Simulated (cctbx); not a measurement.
# What bonding does to the structure factors of MgI₂

MgI₂, trigonal, space group P3̄m1 (No. 164); a = 4.216 Å and c = 7.797 Å. Static structure factors of the conventional cell, from a PBE density from GPAW (a 450 eV cutoff and 5 × 5 × 3 k-points), are set against those of free spherical atoms at the same places. The cell and the atoms were relaxed with PBE first. The right panel gives the relative changes of the structure factors for X-rays and for electrons, without the weakest reflections.

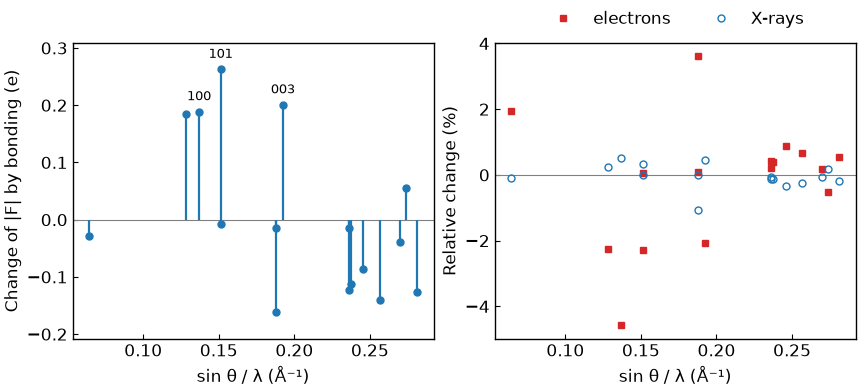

Among the reflections shown the largest change is on 101: |F| goes from 77.78 to 78.04 e, a change of +0.3 %. Electrons feel the nuclei and the electrons together, and at low angles the two nearly cancel, so the same change of density weighs more: for electrons the structure factor of 100 changes by −4.6 %, for X-rays by 0.5 %.

Values given without a source come from calculations.

Wall times in the study that this comes from, which may hold more runs than are used here (MgI2), all on 1 thread of Intel Xeon at 2.80GHz (Skylake/Cascade Lake), shared host:

| program | run | level | atoms | k-mesh | cutoff | wall time |
| --- | --- | --- | --- | --- | --- | --- |
| GPAW | SCF and density | PBE | 3 | 5×5×3 | 450 eV | 30 s |
| cctbx | structure factors | – | – | – | – | 0.76 s |

Each time is that of one step. Some steps read the files of earlier runs, which need not all be listed here.
